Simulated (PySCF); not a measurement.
## C$_{2}$BiO$_{4}$: a changed input and its effect

System: C$_{2}$BiO$_{4}$, charge +1.
Method of run 1: RKS PBE0, Bi def2-SVP with ECP60, O def2-SVP, C def2-SVP; non-relativistic Hamiltonian with a scalar-relativistic core potential; density fitting (PySCF 2.14.0).

Text and figures count atoms from 1; the logs count them from 0 in places.

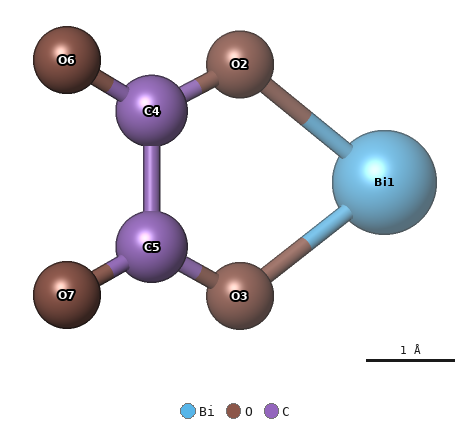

**Figure 1.** The structure (ball-and-stick view, seen at a tilt; atoms are numbered from 1 in the order of the input). Sticks mark near contacts. Bond lengths as drawn: Bi–O 2.30 Å, C–C 1.56 Å and C–O 1.24 to 1.27 Å.

Input file, run 1:
```python
mol = gto.M(atom='''
Bi     0.00000     0.00000     0.00000
O      1.33000     0.00000     1.87650
O     -1.33000     0.00000     1.87650
C      0.78000     0.00000     3.02650
C     -0.78000     0.00000     3.02650
O      1.35000     0.00000     4.12650
O     -1.35000     0.00000     4.12650''',
    basis={'Bi': 'def2-SVP', 'O': 'def2-SVP', 'C': 'def2-SVP'},
    ecp={'Bi': 'def2-SVP'},
    charge=1, spin=0)
mf = dft.RKS(mol, xc='PBE0')
mf.grids.atom_grid = (50, 194)  # f atoms: at least (60, 302), unpruned
mf = mf.density_fit()  # Bi def2-universal-JKFIT, O def2-universal-JKFIT, C def2-universal-JKFIT
mf.conv_tol = 1e-08; mf.max_cycle = 55
mf.kernel(dm0)
```

The script is an equivalent of the set-up of the self-consistent field. The run itself was carried out by a driver, which started from the orbitals of the step before it where there was one and computed the further properties.

Command:
```bash
OMP_NUM_THREADS=2 python <driver script>
```

Hardware: 2 threads of Arm Neoverse V1, 24 GiB of memory available, shared host.

Output (run 1):
```
init E= -591.935000780003
  HOMO = -0.480027598101607  LUMO = -0.407475606633387  gap/eV = 1.97424
cycle= 1 E= -590.243784119773  delta_E= 1.69  |g|= 1.39  |ddm|= 3.27
cycle= 2 E= -584.088264481716  delta_E= 6.16  |g|= 4.34  |ddm|= 4.89
  HOMO = -0.46878977727905  LUMO = -0.365441090261356  gap/eV = 2.81226
cycle= 3 E= -590.209178049367  delta_E= -6.12  |g|= 1.45  |ddm|= 4.56
  HOMO = -0.429163735401054  LUMO = -0.416302690231758  gap/eV = 0.34997
cycle= 4 E= -590.683227912593  delta_E= -0.474  |g|= 0.246  |ddm|= 1.34
  HOMO = -0.432650953963842  LUMO = -0.418868551208156  gap/eV = 0.37504
cycle= 5 E= -589.745617270012  delta_E= 0.938  |g|= 1.49  |ddm|= 2.59
  HOMO = -0.436882730499841  LUMO = -0.427429799354276  gap/eV = 0.25723
cycle= 6 E= -590.688775564663  delta_E= -0.943  |g|= 0.191  |ddm|=  2.5
  HOMO = -0.447187044497648  LUMO = -0.420049496843802  gap/eV = 0.73845
cycle= 7 E= -590.697047853859  delta_E= -0.00827  |g|= 0.0753  |ddm|= 0.135
  HOMO = -0.452016461253677  LUMO = -0.416393455368226  gap/eV = 0.96935
cycle= 8 E= -590.699154349761  delta_E= -0.00211  |g|= 0.0143  |ddm|= 0.0948
  HOMO = -0.452577287105887  LUMO = -0.416043219731872  gap/eV = 0.99414
cycle= 9 E= -590.69924185536  delta_E= -8.75e-05  |g|= 0.00279  |ddm|= 0.0303
  HOMO = -0.452222014766427  LUMO = -0.416079598049855  gap/eV = 0.98349
cycle= 10 E= -590.699244046597  delta_E= -2.19e-06  |g|= 0.00146  |ddm|= 0.00347
  HOMO = -0.45210504477655  LUMO = -0.416175213843008  gap/eV = 0.97770
cycle= 11 E= -590.699244962602  delta_E= -9.16e-07  |g|= 0.000144  |ddm|= 0.00265
  HOMO = -0.452090095028005  LUMO = -0.41617781263729  gap/eV = 0.97722
cycle= 12 E= -590.699244991004  delta_E= -2.84e-08  |g|= 6.43e-05  |ddm|= 0.000855
  HOMO = -0.452094486387864  LUMO = -0.416179795397959  gap/eV = 0.97729
cycle= 13 E= -590.699244993711  delta_E= -2.71e-09  |g|= 2.18e-05  |ddm|= 0.000208
  HOMO = -0.452101144914029  LUMO = -0.416175673895722  gap/eV = 0.97758
Extra cycle  E= -590.699244991618  delta_E= 2.09e-09  |g|= 8.46e-05  |ddm|= 0.000147
converged SCF energy = -590.699244991618
```

The input of run 2 differs as follows (lines with − go, lines with + come):
```diff
-Bi     0.00000     0.00000     0.00000
-O      1.33000     0.00000     1.87650
-O     -1.33000     0.00000     1.87650
-C      0.78000     0.00000     3.02650
-C     -0.78000     0.00000     3.02650
-O      1.35000     0.00000     4.12650
-O     -1.35000     0.00000     4.12650''',
+Bi    -0.00000     0.00000    -0.80347
+O      1.34374    -0.00000     0.75126
+O     -1.34374     0.00000     0.75126
+C      0.77475    -0.00000     2.00909
+C     -0.77475     0.00000     2.00909
+O      1.42646    -0.00000     2.99025
+O     -1.42646     0.00000     2.99025''',
```

Predict how the results change.

With the same method and basis, run 2 lies 33.6 kcal/mol lower. The HOMO goes from −12.30 to −13.05 eV. The LUMO goes from −11.32 to −10.56 eV. The SCF takes 10 iterations against 13.

Output (run 2):
```
init E= -592.061112452458
  HOMO = -0.505825085719955  LUMO = -0.397396992114871  gap/eV = 2.95048
cycle= 1 E= -590.367081078584  delta_E= 1.69  |g|= 1.37  |ddm|= 3.36
  HOMO = -0.373321481560765  LUMO = -0.350301483960425  gap/eV = 0.62641
cycle= 2 E= -587.355815936308  delta_E= 3.01  |g|= 3.52  |ddm|= 4.11
  HOMO = -0.526624349862473  LUMO = -0.352675605815577  gap/eV = 4.73339
cycle= 3 E= -590.543283717939  delta_E= -3.19  |g|= 0.903  |ddm|= 3.66
  HOMO = -0.471353109846703  LUMO = -0.384865737696856  gap/eV = 2.35344
cycle= 4 E= -590.739620448234  delta_E= -0.196  |g|= 0.206  |ddm|= 0.937
  HOMO = -0.458342592802154  LUMO = -0.399030921565544  gap/eV = 1.61395
cycle= 5 E= -590.734760433415  delta_E= 0.00486  |g|= 0.273  |ddm|= 0.503
  HOMO = -0.47606475939974  LUMO = -0.392659839939903  gap/eV = 2.26956
cycle= 6 E= -590.752500876771  delta_E= -0.0177  |g|= 0.0323  |ddm|= 0.244
  HOMO = -0.478824081351682  LUMO = -0.388208024274583  gap/eV = 2.46579
cycle= 7 E= -590.752798344305  delta_E= -0.000297  |g|= 0.00468  |ddm|= 0.0426
  HOMO = -0.479694011713907  LUMO = -0.388109420529386  gap/eV = 2.49214
cycle= 8 E= -590.752805380033  delta_E= -7.04e-06  |g|= 0.000766  |ddm|= 0.00861
  HOMO = -0.479551990898194  LUMO = -0.38806586301493  gap/eV = 2.48946
cycle= 9 E= -590.752805553748  delta_E= -1.74e-07  |g|= 0.000124  |ddm|= 0.00127
  HOMO = -0.479549744349587  LUMO = -0.388086772919202  gap/eV = 2.48883
cycle= 10 E= -590.752805561183  delta_E= -7.43e-09  |g|= 3.78e-05  |ddm|= 0.000328
  HOMO = -0.47954828499082  LUMO = -0.388082444136035  gap/eV = 2.48891
Extra cycle  E= -590.752805560748  delta_E= 4.35e-10  |g|= 6.59e-05  |ddm|= 0.000105
converged SCF energy = -590.752805560748
```

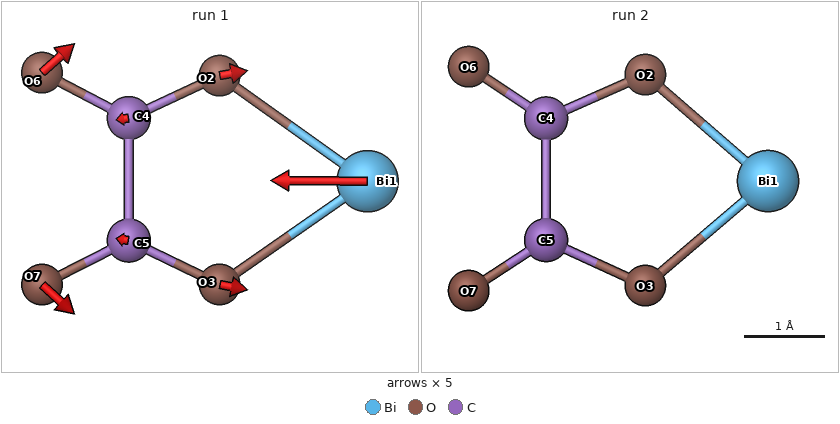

**Figure 2.** The two input geometries at one scale (ball-and-stick view, seen on its broad side). The red arrows on the first give the shifts of the atoms after the best rigid fit, magnified 5 times. The atom that moves furthest after the best rigid fit is Bi1 (0.25 Å). Largest moves by element: Bi 0.25 Å, O 0.11 Å, C 0.03 Å. Among the contacts that change: Bi1–O2 2.300 → 2.055 Å, O2–C4 1.275 → 1.381 Å, C4–O6 1.239 → 1.178 Å, C4–C5 1.560 → 1.550 Å.

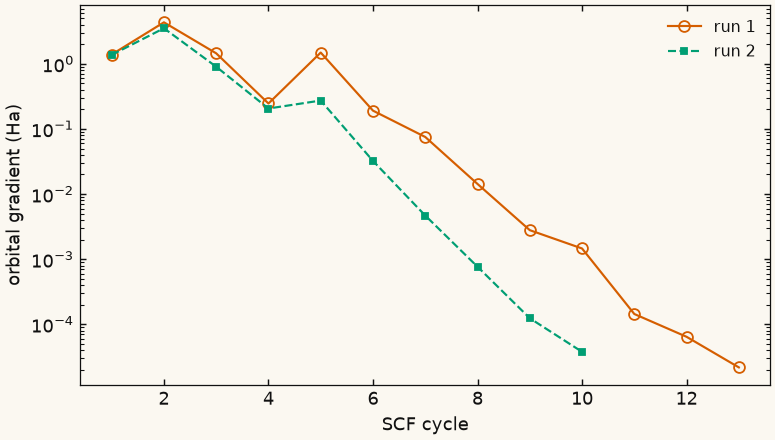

**Figure 3.** Convergence of the two runs: orbital gradient against the SCF cycle. Run 1 takes 13 cycles in all, and run 2 takes 10.

The two runs side by side:

```csv
quantity,run 1,run 2
outcome,converged,converged
total energy (hartree),−590.699245,−590.752806
HOMO (eV),−12.30,−13.05
LUMO (eV),−11.32,−10.56
SCF iterations,13,10
basis functions,110,110
wall time (shared host),2.9 s,2.1 s
```
